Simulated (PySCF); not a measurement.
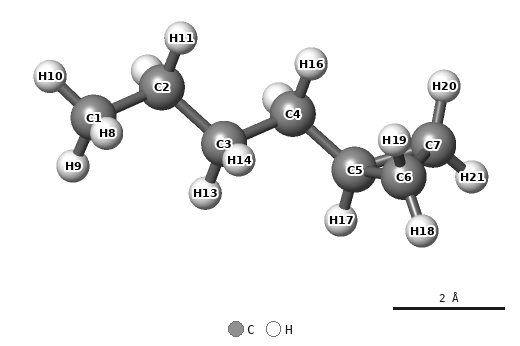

Starting structure of C₇H₁₄. Style: ball-and-stick. Shown from a free direction.

The start comes from GFN2-xTB.

Level of theory: PBE0-D3(BJ)/def2-SVP geometry optimisation, gas phase (PySCF).

```xyz
21

C    -3.2377    0.0215   -0.4912
C    -2.0197   -0.5627    0.2140
C    -0.7687    0.2808   -0.0180
C     0.4572   -0.2994    0.6879
C     1.6929    0.5272    0.4221
C     2.4756    0.3115   -0.8374
C     3.0515   -0.1022    0.4833
H    -3.0644    0.0807   -1.5635
H    -3.4478    1.0237   -0.1241
H    -4.1150   -0.5978   -0.3194
H    -1.8433   -1.5774   -0.1508
H    -2.2170   -0.6284    1.2867
H    -0.9449    1.2969    0.3434
H    -0.5654    0.3425   -1.0897
H     0.2693   -0.3403    1.7647
H     0.6235   -1.3214    0.3397
H     1.6128    1.5490    0.7748
H     2.9007    1.1667   -1.3403
H     2.1479   -0.4662   -1.5105
H     3.1127   -1.1580    0.7009
H     3.8710    0.4703    0.8910
```

Question: What does the optimiser find from here?

Answer: After 3 geometry steps the energy has fallen by 5.66 kJ/mol. Largest force component: 0.87 eV/Å at the start, 0.0059 eV/Å at the end. The atom that moves furthest after the best rigid fit is H8 (0.055 Å). Largest moves by element: H 0.055 Å, C 0.036 Å. Among the contacts that change: C6–H18 1.079 → 1.093 Å, C1–H10 1.088 → 1.101 Å, C5–H17 1.084 → 1.097 Å, C3–H13 1.093 → 1.105 Å. Among the angles between lasting bonds that change: H13–C3–H14 107.6° → 105.5°.

The structure at the end:

```xyz
21

C    -3.2647    0.0164   -0.4776
C    -2.0339   -0.5535    0.2087
C    -0.7752    0.2704   -0.0236
C     0.4627   -0.2911    0.6628
C     1.7056    0.5246    0.4143
C     2.5115    0.3130   -0.8343
C     3.0650   -0.1004    0.4989
H    -3.1196    0.0807   -1.5681
H    -3.4878    1.0337   -0.1173
H    -4.1566   -0.6028   -0.2970
H    -1.8590   -1.5869   -0.1404
H    -2.2185   -0.6353    1.2947
H    -0.9466    1.3054    0.3247
H    -0.5813    0.3513   -1.1083
H     0.2804   -0.3631    1.7504
H     0.6367   -1.3267    0.3186
H     1.6368    1.5624    0.7620
H     2.9472    1.1821   -1.3341
H     2.1858   -0.4768   -1.5185
H     3.1186   -1.1704    0.7213
H     3.8839    0.4840    0.9265
```

After the run, drawn alike:

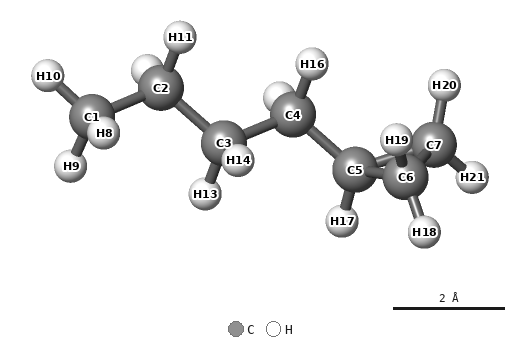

Time and hardware: the PBE0-D3(BJ)/def2-SVP geometry optimisation behind this (21 atoms in its input) took 39 s on one thread (processor not recorded).
